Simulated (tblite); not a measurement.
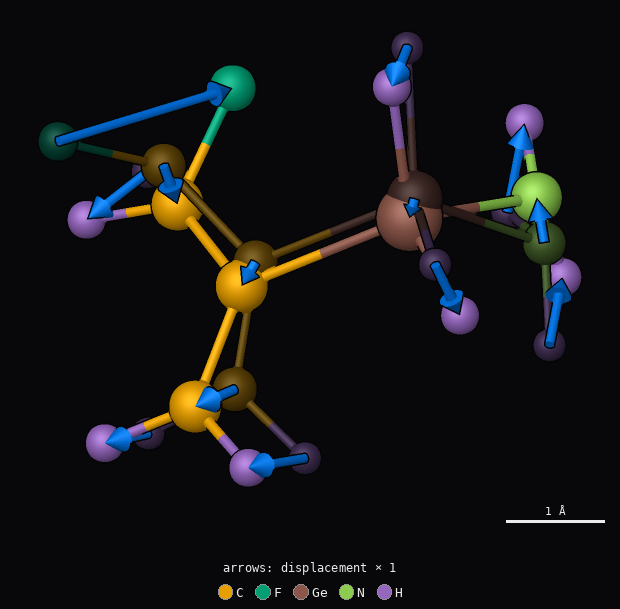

This is a relaxation of C3H7FGeN (multiplicity 2). The starting structure is drawn faded, the final one solid; blue arrows show the displacements, at their true length. The two geometries are superimposed by the best rigid fit.

The picture is a ball-and-stick view, seen face on.

These are results of GFN2-xTB geometry optimisation, gas phase (tblite), not measurements. 

### Which element moves most?

Fluorine: up to 2.27 Å, against 0.97 Å for hydrogen.

### What did the optimiser do to the structure, and how much energy did it gain?

The energy falls by 118.8 kJ/mol in 124 geometry steps. The F atom moves most after the best rigid fit: 2.27 Å. Largest moves by element: F 2.27 Å, H 0.97 Å, C 0.58 Å, N 0.48 Å, Ge 0.21 Å. Among the contacts that change: C–C 1.480 → 1.369 Å, Ge–N 1.891 → 1.809 Å, Ge–H 1.558 → 1.497 Å, C–Ge 1.934 → 1.991 Å. Bond angles that change, for instance: C–C–H 115.2° → 128.8°, C–Ge–N 103.9° → 115.2°, Ge–N–H 104.5° → 115.8°. Among other motions, groups turn about C–Ge by about 40°. The run took 0.98 s on 1 thread of Arm Neoverse N1 (shared host).
